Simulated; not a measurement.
## A ladder of methods for [SiH3]− (SMILES [SiH3-])

[SiH3]−: 4 atoms, total charge -1, spin state singlet. SMILES: `[SiH3-]`. The coordinates come from a PBE0-D4/def2-TZVPD relaxation.

```xyz
4

Si    0.5397   -0.0507   -0.3009
H     0.4266    0.6223    1.0859
H    -0.2985   -1.2837    0.1068
H    -0.6678    0.7122   -0.8918
```

Quantity: the energy change with the Si1–H2 bond stretched from 1.546 to 3.091 Å, in eV. The values are calculated.

```
                     level                    kind  program  value (eV)  less FCI/3-21G
     HF/3-21G (restricted)            Hartree–Fock  unnamed        3.03           +0.78
    PBE/3-21G (restricted)                     GGA  unnamed        2.45           +0.20
   PBE0/3-21G (restricted)           global hybrid  unnamed        2.74           +0.49
  wB97X/3-21G (restricted)  range-separated hybrid  unnamed        3.01           +0.76
 B2PLYP/3-21G (restricted)           double hybrid  unnamed        2.63           +0.38
RPA@PBE/3-21G (restricted)                     RPA  unnamed        2.09           -0.16
BCCD(T)/3-21G (restricted)   coupled cluster or CI  unnamed        2.25            0.00
  CCSDT/3-21G (restricted)   coupled cluster or CI  unnamed        2.24           -0.01
                 FCI/3-21G      exact in the basis  unnamed        2.25            0.00
```

FCI/3-21G is exact within its basis and frozen core, so for wave-function methods in that basis the difference is their error; functionals converge differently with the basis, so for them it is only a difference. Spin-restricted single references rise too steeply as a bond breaks, Hartree–Fock most of all. Sets without diffuse functions describe the anion poorly. The first shape isn't each level's own minimum. The values span 2.09 to 3.03 eV. All rows use very small basis sets, so even the best lies far from the true value.

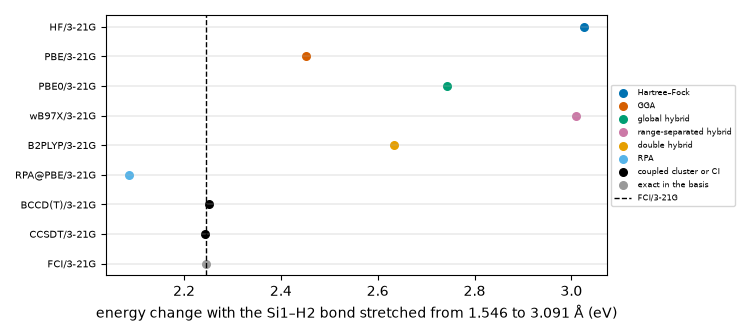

The values of the table, level by level.

Timing: 18 timed runs behind this (inputs of 4 atoms) took 0.1 to 2.7 s of wall time each (median 0.47 s), on one thread of Arm Neoverse V2 or Intel Xeon Platinum 8488C (Sapphire Rapids). Launch command of the longest: `dft run input.yaml --threads 1 --pin off --max-ram 2610MiB --events-out events.jsonl --progress --plain --runs-dir runs`. The hosts were shared, and the program was a development build.
